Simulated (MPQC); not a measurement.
# [O2]− (superoxide) at ROHF/cc-pCVTZ

Aim: the energy change on altering one bond length of [O2]− (superoxide) at ROHF/cc-pCVTZ, from 2 runs. 

The results are computed with MPQC 2.3.1.

3 further runs of the same task are left out: 1 that didn't finish, 2 set aside as unsound or not needed.

## Step 1: The structure to begin with

[O2]−: 2 atoms, total charge -1, spin state doublet. As SMILES, `[O][O-]`. The shape is that of a GFN2-xTB optimisation.

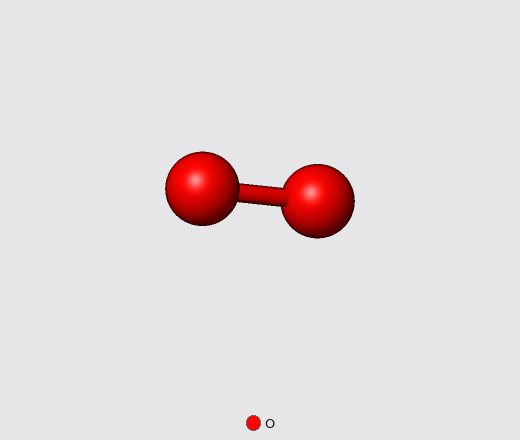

The structure, seen from a chosen angle (oxygen red).

## Step 2: A single-point energy at ROHF/cc-pCVTZ

Input file input.in:

```
% O2
molecule<Molecule>: (
  symmetry = c1
  unit = angstrom
  { atoms geometry } = {
    O  [ 0.000000     0.000000     0.000000 ]
    O  [ 0.000000     0.000000     1.341480 ]
  }
)
basis<GaussianBasisSet>: (
  name = "cc-pCVTZ"
  molecule = $:molecule
)
mpqc: (
  checkpoint = no
  savestate = no
  restart = no
  do_energy = yes
  do_gradient = no
  optimize = no
  mole<HSOSHF>: (
    molecule = $:molecule
    basis = $:basis
    total_charge = -1
    multiplicity = 2
    memory = 1000000000
    print_evals = yes
    print_npa = yes
    maxiter = 80
    guess_wavefunction<HSOSHF>: (
      molecule = $:molecule
      total_charge = -1
      multiplicity = 2
      memory = 1000000000
      value_accuracy = 1e-3
      basis<GaussianBasisSet>: (
        name = "STO-3G"
        molecule = $:molecule
      )
    )
  )
)
```

Command:

```bash
$ mpqc input.in > input.out
```

Standard output:

```text
MPQC: Massively Parallel Quantum Chemistry
                                   Version 2.3.1

  Using IntegralV3 by default for molecular integrals evaluation

      HSOSSCF::init: total charge = -1

      docc = [ 8 ]
      socc = [ 1 ]

  HSOSSCF::init: total charge = -1

  docc = [ 8 ]
  socc = [ 1 ]

  Molecular formula O2

  MPQC options:
    matrixkit     = <ReplSCMatrixKit>
    restart       = no
    checkpoint    = no
    savestate     = no
    do_energy     = yes
    do_gradient   = no
    optimize      = no
    write_pdb     = no
    print_mole    = yes
    print_timings = yes

  SCF::compute: energy accuracy = 1.0000000e-06

  nuclear repulsion energy =   25.2462533441

  Projecting guess wavefunction into the present basis set

      SCF::compute: energy accuracy = 1.0000000e-03

      nuclear repulsion energy =   25.2462533441

      Starting from core Hamiltonian guess

      Using symmetric orthogonalization.
      n(basis):            10
      Maximum orthogonalization residual = 1.5703
      Minimum orthogonalization residual = 0.461428
      Beginning iterations.  Basis is STO-3G.
      iter     1 energy = -145.9761236729 delta = 7.47921e-01
      iter     2 energy = -147.3226211551 delta = 2.32761e-01
      iter     3 energy = -147.3753868039 delta = 5.01647e-02
      iter     4 energy = -147.3817467979 delta = 2.08804e-02
      iter     5 energy = -147.3818738664 delta = 2.93288e-03

      HOMO is     9   A =   0.459678
      LUMO is    10   A =   1.154334

      total scf energy = -147.3818738664

      Projecting the guess density.

        The number of electrons in the guess density = 17
        Using symmetric orthogonalization.
        n(basis):            86
        Maximum orthogonalization residual = 3.76286
        Minimum orthogonalization residual = 0.00656023
        The number of electrons in the projected density = 16.989

  Beginning iterations.  Basis is cc-pCVTZ.
  iter     1 energy = -148.7544883567 delta = 5.89177e-02
  iter     2 energy = -149.5961966261 delta = 2.06766e-02
  iter     3 energy = -149.6169853796 delta = 3.39404e-03
  iter     4 energy = -149.6184265556 delta = 1.08331e-03
  iter     5 energy = -149.6185532275 delta = 2.54129e-04
  iter     6 energy = -149.6185673234 delta = 9.66733e-05
  iter     7 energy = -149.6185686239 delta = 3.12700e-05
  iter     8 energy = -149.6185687140 delta = 9.50564e-06
  iter     9 energy = -149.6185687171 delta = 1.93018e-06

  A
        1  -20.27269    2.00000
        2  -20.27222    2.00000
        3   -1.11887    2.00000
        4   -0.73100    2.00000
        5   -0.29969    2.00000
        6   -0.27511    2.00000
        7   -0.23870    2.00000
        8   -0.07850    2.00000
        9    0.15880    1.00000
       10    0.65398    0.00000
       11    1.04999    0.00000
       12    1.06082    0.00000
       13    1.06477    0.00000
       14    1.06687    0.00000
       15    1.13128    0.00000
       16    1.14523    0.00000
       17    1.15138    0.00000
       18    1.54933    0.00000
       19    1.88445    0.00000
       20    1.88862    0.00000
       21    1.89843    0.00000
       22    1.89849    0.00000
       23    2.23433    0.00000
       24    2.23433    0.00000
       25    2.59088    0.00000
       26    2.75721    0.00000
       27    2.76577    0.00000
       28    2.85000    0.00000
       29    4.18144    0.00000
       30    4.18426    0.00000
       31    4.28104    0.00000
       32    4.41801    0.00000
       33    4.42530    0.00000
       34    5.09082    0.00000
       35    5.18076    0.00000
       36    5.45001    0.00000
       37    5.47071    0.00000
       38    5.53002    0.00000
       39    5.53145    0.00000
       40    5.61519    0.00000
       41    5.79672    0.00000
       42    5.83523    0.00000
       43    5.83524    0.00000
       44    5.96336    0.00000
       45    5.96338    0.00000
       46    6.30956    0.00000
       47    6.30978    0.00000
       48    6.93117    0.00000
       49    6.94754    0.00000
       50    6.98507    0.00000
       51    6.98507    0.00000
       52    7.15966    0.00000
       53    7.16124    0.00000
       54    7.17312    0.00000
       55    7.18934    0.00000
       56    7.20619    0.00000
       57    7.80182    0.00000
       58    7.82189    0.00000
       59    8.11929    0.00000
       60    9.07408    0.00000
       61   26.19704    0.00000
       62   26.21411    0.00000
       63   26.40299    0.00000
       64   26.42009    0.00000
       65   26.42052    0.00000
       66   27.43576    0.00000
       67   28.14274    0.00000
       68   29.52876    0.00000
       69   44.10910    0.00000
       70   44.10942    0.00000
       71   44.14504    0.00000
       72   44.15503    0.00000
       73   44.15760    0.00000
       74   44.16179    0.00000
       75   44.19477    0.00000
       76   44.20901    0.00000
       77   44.22577    0.00000
       78   44.39279    0.00000
       79  138.43098    0.00000
       80  138.44366    0.00000
       81  138.57112    0.00000
       82  138.57462    0.00000
       83  138.58734    0.00000
       84  139.63255    0.00000
       85  148.27822    0.00000
       86  149.54001    0.00000

  HOMO is     9   A =   0.158805
  LUMO is    10   A =   0.653975

  total scf energy = -149.6185687171
Value of the MolecularEnergy: -149.6185687171

  Function Parameters:
    value_accuracy    = 3.984564e-07 (1.000000e-06) (computed)
    gradient_accuracy = 0.000000e+00 (1.000000e-06)
    hessian_accuracy  = 0.000000e+00 (1.000000e-04)

  Molecule:
    Molecular formula: O2
    molecule<Molecule>: (
      symmetry = c1
      unit = "angstrom"
      {  n atoms                        geometry                     }={
         1     O [    0.0000000000     0.0000000000     0.0000000000]
         2     O [    0.0000000000     0.0000000000     1.3414800000]
      }
    )
    Atomic Masses:
       15.99491   15.99491

  Electronic basis:
    GaussianBasisSet:
      nbasis = 86
      nshell = 28
      nprim  = 46
      name = "cc-pCVTZ"
  Natural Population Analysis:
     n   atom    charge     ne(S)     ne(P)     ne(D)     ne(F)
      1    O   -0.500000  3.848124  4.645311  0.006256  0.000308
      2    O   -0.500000  3.848124  4.645311  0.006256  0.000308

  SCF Parameters:
    maxiter = 80
    density_reset_frequency = 10
    level_shift = 0.250000

  HSOSSCF Parameters:
    charge = -1
    ndocc = 8
    nsocc = 1
    docc = [ 8 ]
    socc = [ 1 ]

                          CPU Wall
mpqc:                    4.10 4.10
  NAO:                   0.01 0.01
  calc:                  4.08 4.08
    vector:              4.08 4.08
      density:           0.01 0.01
      evals:             0.03 0.03
      extrap:            0.02 0.02
      fock:              3.91 3.91
      vector:            0.00 0.00
        density:         0.00 0.00
        evals:           0.00 0.00
        extrap:          0.00 0.00
        fock:            0.00 0.00
  input:                 0.01 0.01
```

Wall time 4.5 s (1 thread of Arm Neoverse V1, shared host); peak memory 0.49 GiB.

## Step 3: The distorted shape at the same level

Input file job.in:

```
% emacs should use -*- KeyVal -*- mode
molecule<Molecule>: (
   symmetry = c1
   unit = angstrom
   { atoms geometry } = {
      O  [ 0.000000     0.000000     0.067080 ]
      O  [ 0.000000     0.000000     1.341480 ]
   }
)
basis<GaussianBasisSet>: (
   name = "cc-pCVTZ"
   molecule = $:molecule
)
mpqc: (
   checkpoint = no
   savestate = no
   restart = no
   do_energy = yes
   do_gradient = no
   optimize = no
   mole<HSOSHF>: (
      molecule = $:molecule
      basis = $:basis
      total_charge = -1
      multiplicity = 2
      memory = 1000000000
      print_evals = yes
      print_npa = yes
      maxiter = 80
      guess_wavefunction<HSOSHF>: (
         molecule = $:molecule
         total_charge = -1
         multiplicity = 2
         memory = 1000000000
         value_accuracy = 1e-3
         basis<GaussianBasisSet>: (
            name = "STO-3G"
            molecule = $:molecule
         )
      )
   )
)
```

Command:

```bash
$ mpqc job.in > job.out
```

Standard output:

```text
MPQC: Massively Parallel Quantum Chemistry
                                   Version 2.3.1

  Using IntegralV3 by default for molecular integrals evaluation

      HSOSSCF::init: total charge = -1

      docc = [ 8 ]
      socc = [ 1 ]

  HSOSSCF::init: total charge = -1

  docc = [ 8 ]
  socc = [ 1 ]

  Molecular formula O2

  MPQC options:
    matrixkit     = <ReplSCMatrixKit>
    restart       = no
    checkpoint    = no
    savestate     = no
    do_energy     = yes
    do_gradient   = no
    optimize      = no
    write_pdb     = no
    print_mole    = yes
    print_timings = yes

  SCF::compute: energy accuracy = 1.0000000e-06

  nuclear repulsion energy =   26.5751286378

  Projecting guess wavefunction into the present basis set

      SCF::compute: energy accuracy = 1.0000000e-03

      nuclear repulsion energy =   26.5751286378

      Starting from core Hamiltonian guess

      Using symmetric orthogonalization.
      n(basis):            10
      Maximum orthogonalization residual = 1.62543
      Minimum orthogonalization residual = 0.411193
      Beginning iterations.  Basis is STO-3G.
      iter     1 energy = -146.8856450236 delta = 7.42723e-01
      iter     2 energy = -147.3295270838 delta = 1.40598e-01
      iter     3 energy = -147.3773616628 delta = 5.27661e-02
      iter     4 energy = -147.3815925776 delta = 1.82567e-02
      iter     5 energy = -147.3816678625 delta = 2.43974e-03

      HOMO is     9   A =   0.485367
      LUMO is    10   A =   1.253557

      total scf energy = -147.3816678625

      Projecting the guess density.

        The number of electrons in the guess density = 17
        Using symmetric orthogonalization.
        n(basis):            86
        Maximum orthogonalization residual = 3.84894
        Minimum orthogonalization residual = 0.00534856
        The number of electrons in the projected density = 16.9891

  Beginning iterations.  Basis is cc-pCVTZ.
  iter     1 energy = -148.7533515142 delta = 5.90174e-02
  iter     2 energy = -149.5985232743 delta = 2.09361e-02
  iter     3 energy = -149.6197998251 delta = 3.57544e-03
  iter     4 energy = -149.6213429940 delta = 1.18415e-03
  iter     5 energy = -149.6214821013 delta = 2.81333e-04
  iter     6 energy = -149.6214988875 delta = 1.09604e-04
  iter     7 energy = -149.6215004812 delta = 3.69396e-05
  iter     8 energy = -149.6215005996 delta = 1.18166e-05
  iter     9 energy = -149.6215006033 delta = 2.28018e-06

  A
        1  -20.26036    2.00000
        2  -20.25977    2.00000
        3   -1.16110    2.00000
        4   -0.70788    2.00000
        5   -0.31447    2.00000
        6   -0.29191    2.00000
        7   -0.25709    2.00000
        8   -0.05537    2.00000
        9    0.18323    1.00000
       10    0.69692    0.00000
       11    1.05883    0.00000
       12    1.06278    0.00000
       13    1.06382    0.00000
       14    1.09034    0.00000
       15    1.11907    0.00000
       16    1.14939    0.00000
       17    1.15575    0.00000
       18    1.57051    0.00000
       19    1.88300    0.00000
       20    1.88307    0.00000
       21    1.91919    0.00000
       22    1.92239    0.00000
       23    2.26252    0.00000
       24    2.26252    0.00000
       25    2.66481    0.00000
       26    2.81037    0.00000
       27    2.81916    0.00000
       28    2.84108    0.00000
       29    4.19299    0.00000
       30    4.19587    0.00000
       31    4.34403    0.00000
       32    4.45131    0.00000
       33    4.45916    0.00000
       34    5.14720    0.00000
       35    5.19473    0.00000
       36    5.46137    0.00000
       37    5.47328    0.00000
       38    5.47372    0.00000
       39    5.48214    0.00000
       40    5.67544    0.00000
       41    5.81032    0.00000
       42    5.81033    0.00000
       43    5.94184    0.00000
       44    5.99150    0.00000
       45    5.99152    0.00000
       46    6.43447    0.00000
       47    6.43473    0.00000
       48    6.99178    0.00000
       49    6.99179    0.00000
       50    7.10136    0.00000
       51    7.10550    0.00000
       52    7.12101    0.00000
       53    7.18309    0.00000
       54    7.18396    0.00000
       55    7.24871    0.00000
       56    7.26535    0.00000
       57    7.91236    0.00000
       58    7.93354    0.00000
       59    8.26704    0.00000
       60    9.52651    0.00000
       61   26.21333    0.00000
       62   26.23029    0.00000
       63   26.45349    0.00000
       64   26.47098    0.00000
       65   26.60106    0.00000
       66   27.47056    0.00000
       67   28.22202    0.00000
       68   29.76291    0.00000
       69   44.12156    0.00000
       70   44.12187    0.00000
       71   44.17005    0.00000
       72   44.17034    0.00000
       73   44.17087    0.00000
       74   44.18696    0.00000
       75   44.21257    0.00000
       76   44.22920    0.00000
       77   44.28638    0.00000
       78   44.40443    0.00000
       79  138.44678    0.00000
       80  138.45937    0.00000
       81  138.61537    0.00000
       82  138.62802    0.00000
       83  138.70475    0.00000
       84  139.73951    0.00000
       85  148.36324    0.00000
       86  149.77688    0.00000

  HOMO is     9   A =   0.183226
  LUMO is    10   A =   0.696924

  total scf energy = -149.6215006033
Value of the MolecularEnergy: -149.6215006033

  Function Parameters:
    value_accuracy    = 4.303831e-07 (1.000000e-06) (computed)
    gradient_accuracy = 0.000000e+00 (1.000000e-06)
    hessian_accuracy  = 0.000000e+00 (1.000000e-04)

  Molecule:
    Molecular formula: O2
    molecule<Molecule>: (
      symmetry = c1
      unit = "angstrom"
      {  n atoms                        geometry                     }={
         1     O [    0.0000000000     0.0000000000     0.0670800000]
         2     O [    0.0000000000     0.0000000000     1.3414800000]
      }
    )
    Atomic Masses:
       15.99491   15.99491

  Electronic basis:
    GaussianBasisSet:
      nbasis = 86
      nshell = 28
      nprim  = 46
      name = "cc-pCVTZ"
  Natural Population Analysis:
     n   atom    charge     ne(S)     ne(P)     ne(D)     ne(F)
      1    O   -0.500000  3.819657  4.672411  0.007492  0.000439
      2    O   -0.500000  3.819657  4.672411  0.007492  0.000439

  SCF Parameters:
    maxiter = 80
    density_reset_frequency = 10
    level_shift = 0.250000

  HSOSSCF Parameters:
    charge = -1
    ndocc = 8
    nsocc = 1
    docc = [ 8 ]
    socc = [ 1 ]

                          CPU Wall
mpqc:                    4.25 4.25
  NAO:                   0.01 0.01
  calc:                  4.23 4.23
    vector:              4.23 4.23
      density:           0.01 0.01
      evals:             0.03 0.03
      extrap:            0.02 0.02
      fock:              4.05 4.05
      vector:            0.00 0.00
        density:         0.00 0.00
        evals:           0.00 0.00
        extrap:          0.00 0.00
        fock:            0.00 0.00
  input:                 0.01 0.01
```

Wall time 4.5 s (1 thread of Arm Neoverse V1, shared host); peak memory 0.49 GiB.

## Step 4: Summary of results

Level: ROHF/cc-pCVTZ.

| quantity | value |
| --- | --- |
| first shape: total energy | -149.61857 Eh |
| distorted shape: total energy | -149.62150 Eh |
| energy change with the O1–O2 bond shortened from 1.341 to 1.274 Å | -0.080 eV |

In words: With the O1–O2 bond shortened from 1.341 to 1.274 Å the energy falls by 0.08 eV (7.7 kJ/mol). The first shape isn't relaxed at this level, so the change isn't measured from a minimum.
